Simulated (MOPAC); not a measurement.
**SiH2F2 (SMILES F[SiH2]F): PM3**

We compute a structure relaxation of SiH2F2. 

The results are computed with MOPAC 23.2.5.

**1. Starting point**

The species is SiH2F2 (5 atoms), meant as a singlet with charge 0. SMILES: `F[SiH2]F`. All atoms were displaced at random from a relaxed shape. The run starts from this shape.

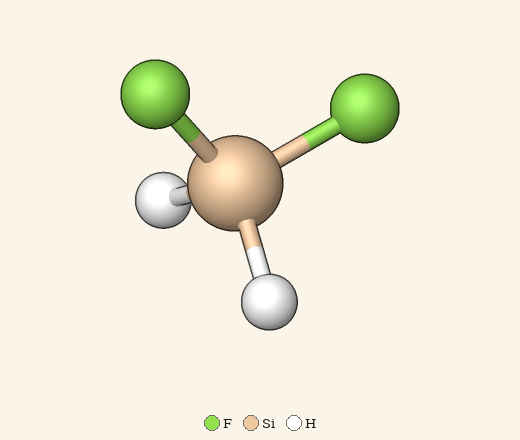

The structure, seen from a chosen angle (fluorine green, silicon light orange, hydrogen white).

**2. A structure relaxation at PM3**

The input, calc.mop:

```
PM3 PRECISE GNORM=0.01 EF CYCLES=300 MULLIK DISP AUX(PRECISION=9) THREADS=1
optimise of F2H2Si

F     -1.083181     0.554898     0.993792
Si    -0.030973     0.001889    -0.056893
F      1.253695    -0.510467     0.778823
H     -0.575189    -1.132757    -0.797229
H      0.420966     1.130426    -0.912796
```

Started as:

```sh
$ mopac calc.mop
```

calc.out:

```text
MOPAC v23.2.5
PM3 CALCULATION RESULTS

 *  PM3        - The PM3 Hamiltonian to be used
 *  PRECISE    - TIGHTER CRITERIA TO BE USED
 *  EF         - USE EF ROUTINE FOR MINIMUM SEARCH
 *  THREADS=1  - MULTI-THREADING NOT USED
 *  CYCLES=    - DO A MAXIMUM OF 300 STEPS
 *  GNORM      - EXIT WHEN GRADIENT NORM DROPS BELOW 0.010
 *  AUX        - OUTPUT AUXILIARY INFORMATION
 *  DISP       - PRINT DISPERSION AND HYDROGEN BOND ENERGIES
 *  MULLIK     - THE MULLIKEN ANALYSIS TO BE PERFORMED
PM3 PRECISE GNORM=0.01 EF CYCLES=300 MULLIK DISP AUX(PRECISION=9) THREADS=1
 optimise of F2H2Si

   ATOM   CHEMICAL          X               Y               Z
  NUMBER   SYMBOL      (ANGSTROMS)     (ANGSTROMS)     (ANGSTROMS)

     1       F         -1.08318100  *   0.55489800  *   0.99379200  *
     2      Si         -0.03097300  *   0.00188900  *  -0.05689300  *
     3       F          1.25369500  *  -0.51046700  *   0.77882300  *
     4       H         -0.57518900  *  -1.13275700  *  -0.79722900  *
     5       H          0.42096600  *   1.13042600  *  -0.91279600  *

          CARTESIAN COORDINATES

    NO.       ATOM           X           Y           Z

     1         F         -1.0832      0.5549      0.9938
     2        Si         -0.0310      0.0019     -0.0569
     3         F          1.2537     -0.5105      0.7788
     4         H         -0.5752     -1.1328     -0.7972
     5         H          0.4210      1.1304     -0.9128

           Empirical Formula: H2 F2 Si  =     5 atoms

      MOLECULAR POINT GROUP   :   C2v

      RHF CALCULATION, NO. OF DOUBLY OCCUPIED LEVELS = 10

          Geometry optimization using EF

          DIAGONAL MATRIX USED AS START HESSIAN

 CYCLE:     1 TIME:   0.000 TIME LEFT:  2.00D  GRAD.:    35.172 HEAT: -174.0664
 CYCLE:     2 TIME:   0.000 TIME LEFT:  2.00D  GRAD.:    48.299 HEAT: -174.1661
 CYCLE:     3 TIME:   0.008 TIME LEFT:  2.00D  GRAD.:    20.610 HEAT: -174.8435
 CYCLE:     4 TIME:   0.000 TIME LEFT:  2.00D  GRAD.:    15.950 HEAT: -174.9521
 CYCLE:     5 TIME:   0.000 TIME LEFT:  2.00D  GRAD.:     5.319 HEAT: -175.0759
 CYCLE:     6 TIME:   0.000 TIME LEFT:  2.00D  GRAD.:     3.925 HEAT: -175.1395
 CYCLE:     7 TIME:   0.008 TIME LEFT:  2.00D  GRAD.:     2.441 HEAT: -175.1734
 CYCLE:     8 TIME:   0.000 TIME LEFT:  2.00D  GRAD.:     1.282 HEAT: -175.1773
 CYCLE:     9 TIME:   0.000 TIME LEFT:  2.00D  GRAD.:     1.056 HEAT: -175.1795
 CYCLE:    10 TIME:   0.000 TIME LEFT:  2.00D  GRAD.:     0.955 HEAT: -175.1807
 CYCLE:    11 TIME:   0.000 TIME LEFT:  2.00D  GRAD.:     0.389 HEAT: -175.1815
 CYCLE:    12 TIME:   0.000 TIME LEFT:  2.00D  GRAD.:     0.206 HEAT: -175.1817
 CYCLE:    13 TIME:   0.000 TIME LEFT:  2.00D  GRAD.:     0.098 HEAT: -175.1818
 CYCLE:    14 TIME:   0.000 TIME LEFT:  2.00D  GRAD.:     0.054 HEAT: -175.1818
 CYCLE:    15 TIME:   0.008 TIME LEFT:  2.00D  GRAD.:     0.057 HEAT: -175.1818
 CYCLE:    16 TIME:   0.000 TIME LEFT:  2.00D  GRAD.:     0.037 HEAT: -175.1818
 CYCLE:    17 TIME:   0.000 TIME LEFT:  2.00D  GRAD.:     0.027 HEAT: -175.1818
 CYCLE:    18 TIME:   0.000 TIME LEFT:  2.00D  GRAD.:     0.015 HEAT: -175.1818
 CYCLE:    19 TIME:   0.000 TIME LEFT:  2.00D  GRAD.:     0.010 HEAT: -175.1818
 CYCLE:    20 TIME:   0.000 TIME LEFT:  2.00D  GRAD.:     0.008 HEAT: -175.1818

     GRADIENT =  0.00798 IS LESS THAN CUTOFF =  0.01000

 -------------------------------------------------------------------------------
 PM3 PRECISE GNORM=0.01 EF CYCLES=300 MULLIK DISP AUX(PRECISION=9) THREADS=1
 optimise of F2H2Si

     GEOMETRY OPTIMISED USING EIGENVECTOR FOLLOWING (EF).
     SCF FIELD WAS ACHIEVED

                              PM3 CALCULATION

          FINAL HEAT OF FORMATION =       -175.18183 KCAL/MOL =    -732.96079 KJ/MOL

          TOTAL ENERGY            =     -22770.51628 KCAL/MOL = ELECTRONIC ENERGY + CORE-CORE REPULSION
          ENERGY OF ATOMS         =      22595.33444 KCAL/MOL
                              SUM =       -175.18183 KCAL/MOL
          DISPERSION ENERGY       =          0.00000 KCAL/MOL
                              SUM =       -175.18183 KCAL/MOL = FINAL HEAT OF FORMATION

          TOTAL ENERGY            =       -987.42304 EV
          ELECTRONIC ENERGY       =      -1748.23584 EV
          CORE-CORE REPULSION     =        760.81280 EV
          COSMO AREA              =         88.78 SQUARE ANGSTROMS
          COSMO VOLUME            =         74.67 CUBIC ANGSTROMS

          GRADIENT NORM           =          0.00798          =       0.00357 PER ATOM
          IONIZATION POTENTIAL    =         10.824270 EV
          HOMO LUMO ENERGIES (EV) =        -10.824  0.571
          NO. OF FILLED LEVELS    =         10
          MOLECULAR WEIGHT        =         68.0981         POINT GROUP:  C2v

          MOLECULAR DIMENSIONS (Angstroms)

            Atom       Atom       Distance
            H     5    F     3     2.55419
            F     1    H     4     2.55121
            F     1    F     3     1.76152

          SCF CALCULATIONS        =         23

          WALL-CLOCK TIME         =      0.039 SECONDS
          COMPUTATION TIME        =      0.032 SECONDS

   ATOM   CHEMICAL          X               Y               Z
  NUMBER   SYMBOL      (ANGSTROMS)     (ANGSTROMS)     (ANGSTROMS)

     1       F         -1.06407258  *   0.54039021  *   1.01496667  *
     2      Si         -0.01529644  *   0.00657777  *  -0.06513731  *
     3       F          1.22659596  *  -0.49955252  *   0.80265939  *
     4       H         -0.60361719  *  -1.12595042  *  -0.86520673  *
     5       H          0.40133340  *   1.11446920  *  -0.99671851  *

                             CARTESIAN COORDINATES

   1    F       -1.064072584     0.540390208     1.014966672
   2   Si       -0.015296438     0.006577775    -0.065137309
   3    F        1.226595959    -0.499552519     0.802659388
   4    H       -0.603617189    -1.125950420    -0.865206725
   5    H        0.401333396     1.114469198    -0.996718511

           Empirical Formula: H2 F2 Si  =     5 atoms

      MOLECULAR POINT GROUP   :   C2v

                  EIGENVALUES
 -22.14263 -20.76619 -17.19574 -17.14840 -16.28123 -16.01244 -15.49322 -15.12023
 -12.81100 -10.82427   0.57097   1.63150   2.18070   2.32421

              NET ATOMIC CHARGES AND DIPOLE CONTRIBUTIONS

  ATOM NO.   TYPE          CHARGE      No. of ELECS.   s-Pop       p-Pop
    1          F          -0.290487        7.2905     1.59665     5.69384
    2         Si           0.885264        3.1147     0.88931     2.22543
    3          F          -0.290489        7.2905     1.59666     5.69383
    4          H          -0.152146        1.1521     1.15215
    5          H          -0.152143        1.1521     1.15214
 DIPOLE           X         Y         Z       TOTAL
 POINT-CHG.    -0.144    -0.021    -1.452     1.460
 HYBRID         0.005     0.001     0.050     0.050
 SUM           -0.139    -0.020    -1.402     1.409

          ATOMIC ORBITAL ELECTRON POPULATIONS

     Atom    s        px        py        pz
    1  F   1.59665   1.87861   1.94813   1.86709
    2 Si   0.88931   0.66447   0.80554   0.75542
    3  F   1.59666   1.84364   1.95041   1.89979
    4  H   1.15215
    5  H   1.15214

           MULLIKEN POPULATION ANALYSIS

        MULLIKEN POPULATIONS AND CHARGES

      NO.  ATOM   POPULATION      CHARGE
        1    F     7.312745     -0.312745
        2   Si     2.977535      1.022465
        3    F     7.312747     -0.312747
        4    H     1.198489     -0.198489
        5    H     1.198485     -0.198485

          Chemical-Potential Equalization

          Energy                    =                  NaN   kcal/mol
          Pot(1)                    =                  NaN   eV
          Dipole correction(1)      =                  NaN   au

 *                    *
 * JOB ENDED NORMALLY *
 *                    *

 TOTAL JOB TIME:             0.04 SECONDS

 == MOPAC DONE ==
```

Wall time 0.06 s (1 thread of Arm Neoverse N1, shared host).

The path in brief:

| step | energy from the first frame kept (eV) | largest force (eV/Å) |
| --- | --- | --- |
| 0 | 0.0000 | 1.1155 |
| 1 | -0.0043 | 1.5966 |
| 2 | -0.0337 | 0.7219 |
| 3 | -0.0384 | 0.5413 |
| 4 | -0.0438 | 0.1302 |
| 5 | -0.0465 | 0.1085 |
| 6 | -0.0480 | 0.0676 |
| 7 | -0.0482 | 0.0373 |
| 8 | -0.0483 | 0.0353 |
| 9 | -0.0483 | 0.0351 |
| 10 | -0.0484 | 0.0128 |
| 11 | -0.0484 | 0.0063 |
| 12 | -0.0484 | 0.0025 |
| 13 | -0.0484 | 0.0012 |
| 14 | -0.0484 | 0.0014 |
| 15 | -0.0484 | 0.0009 |
| 16 | -0.0484 | 0.0008 |
| 17 | -0.0484 | 0.0003 |
| 18 | -0.0484 | 0.0003 |
| 19 | -0.0484 | 0.0002 |

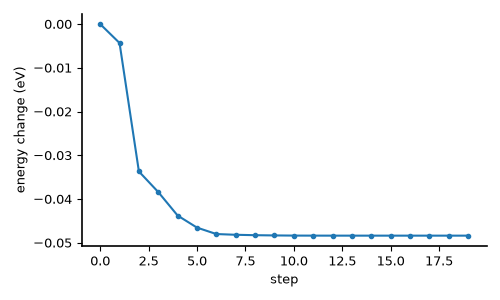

Energy along the run.

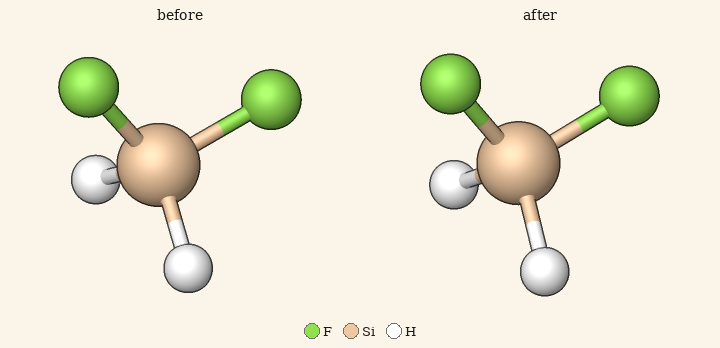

Before and after, at one scale.

After the run. Bond lengths: F1–Si2 1.597 Å, Si2–F3 1.597 Å, Si2–H4 1.506 Å, Si2–H5 1.506 Å. Angles: F1–Si2–F3 104.4°, F1–Si2–H4 110.7°, F1–Si2–H5 110.7°, F3–Si2–H4 110.7°, F3–Si2–H5 110.7°, H4–Si2–H5 109.4°.

**3. What came out**

At PM3:

| quantity | value |
| --- | --- |
| total energy at the end | -36.28713 Eh |
| dipole moment | 1.41 D |
| HOMO energy | -10.82 eV |
| LUMO energy | 0.57 eV |
| HOMO–LUMO gap | 11.39 eV |
| heat of formation | -175.2 kcal/mol |

**Reading.** At the final geometry: Bond lengths: F1–Si2 1.597 Å, Si2–F3 1.597 Å, Si2–H4 1.506 Å, Si2–H5 1.506 Å. Angles: F1–Si2–F3 104.4°, F1–Si2–H4 110.7°, F1–Si2–H5 110.7°, F3–Si2–H4 110.7°, F3–Si2–H5 110.7°, H4–Si2–H5 109.4°. The optimisation took 19 steps and changed the energy by -0.048 eV.
